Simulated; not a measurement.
# Where Se sits on Pt(100)

Se atoms on one face of a Pt(100) slab of four planes, one for every nine atoms of the outermost plane. The atoms were relaxed with PBE. Deeper planes are drawn paler.

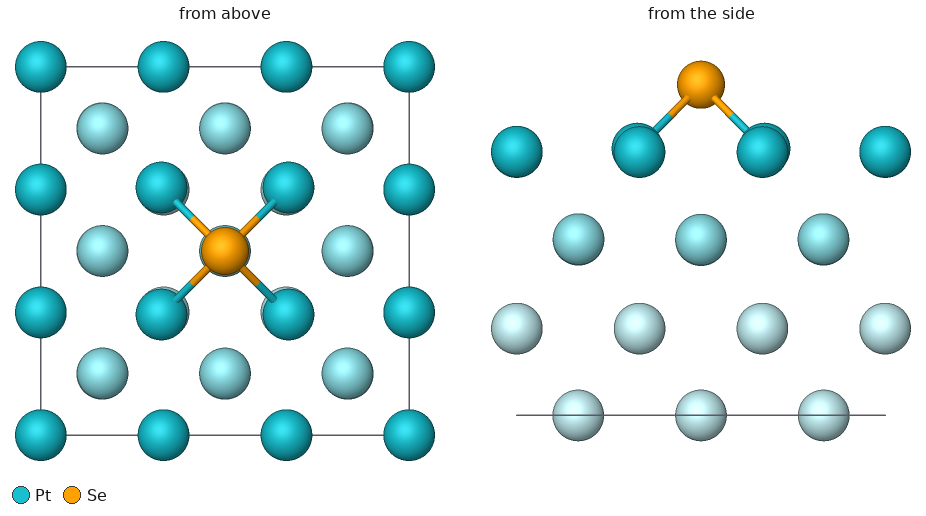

Each Se sits in a hollow between four atoms, 1.48 Å above the outermost plane of Pt, with Se–Pt distances of 2.49 Å. Whether another site would be lower in energy isn't told by this run.

Measured cost: 14 min on 4 threads of Arm Neoverse V1, shared host (relaxation of atoms, PBE, Pt36Se, 37 atoms, k-mesh 4×4×1, cutoff 420 eV).
